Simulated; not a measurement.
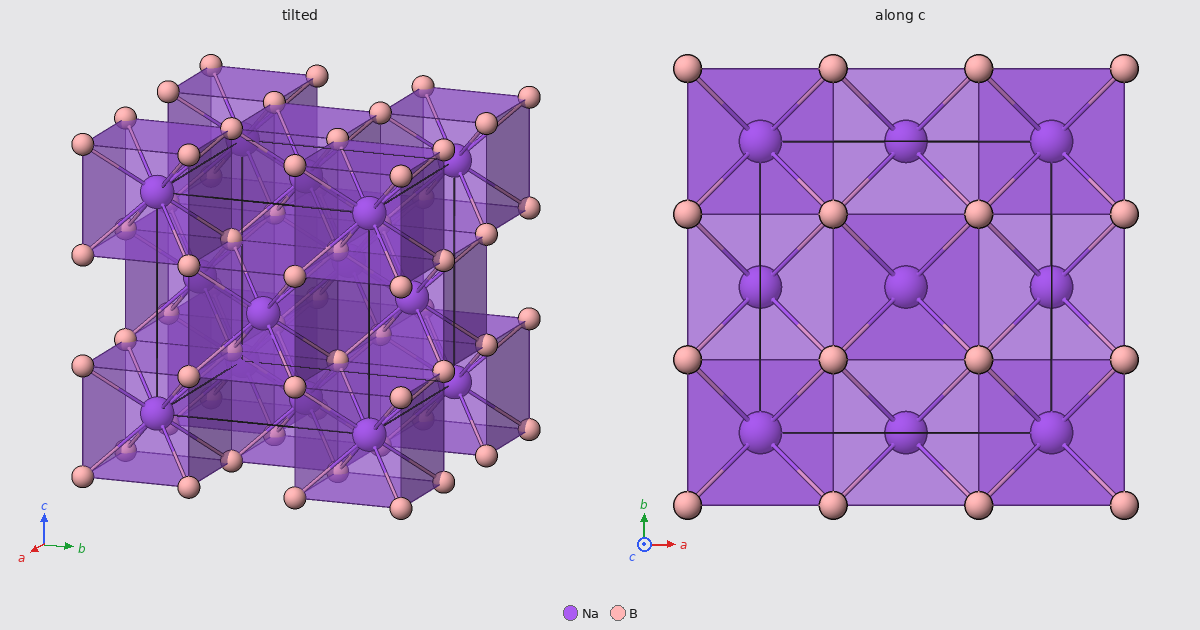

This polyhedral model is shown slightly off an axis and along the c axis. Lines trace the edges of the conventional unit cell. Some neighbours outside the box are added. Cell: a = 5.63 Å, b = 5.63 Å, c = 5.63 Å, α = 90.00°, β = 90.00°, γ = 90.00°.

The starting point was a structure type filled with these elements by a generator (whether the compound takes this form wasn't checked). Earlier steps of the study may have refined or changed the cell and positions. It was run through an electronic-structure code as a DFT input.

Question: State composition, symmetry and coordination.

Answer: The solid is NaB2. The symmetry is that of Fm-3m (No. 225), on a face-centred cubic lattice. Among the common structure types it is fluorite (CaF₂ type). The cell comprises 4 formula units: 4 Na, 8 B. The polyhedra are NaB8 cubes; they share edges. Each Na has eight B in a cubic arrangement at about 2.4 Å. B is linked to four Na in a tetrahedral arrangement at about 2.4 Å.

Level of theory and settings: DFT PBE, scalar-relativistic, plane waves, PAW, a basis cut at 420 eV, k-points about 0.14 Å⁻¹ apart, Gaussian smearing of 0.1 eV, no spin polarisation.

Question: Metal or not?

Answer: A metal: bands cross the Fermi level.

Question: What net charge does each kind of atom have (Bader)?

Answer: Na +0.74 e; B -0.37 e.

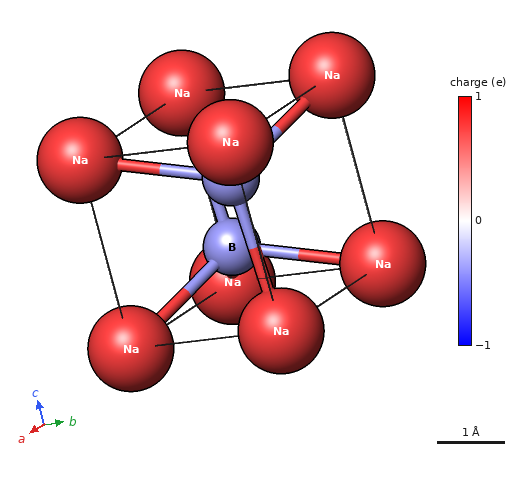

The atoms coloured by those charges. The run's cell of 3 atoms is drawn, so axes and origin can differ from the first picture.

Question: Is the structure relaxed at this level of theory?

Answer: Yes. All forces vanish to within 0.01 eV/Å. The pressure is 0.0 GPa, close to zero.

The PBE single point behind this (3 atoms in its input) took 15 s of wall time on one thread of Arm Neoverse V2, with a peak memory of 0.34 GiB. Launch command: `dft run input.yaml --threads 1 --pin off --max-ram 2560MiB --backend cpu --events-out ev --progress --plain --runs-dir out`. The host was shared, so the time is rough. The program was a development build.
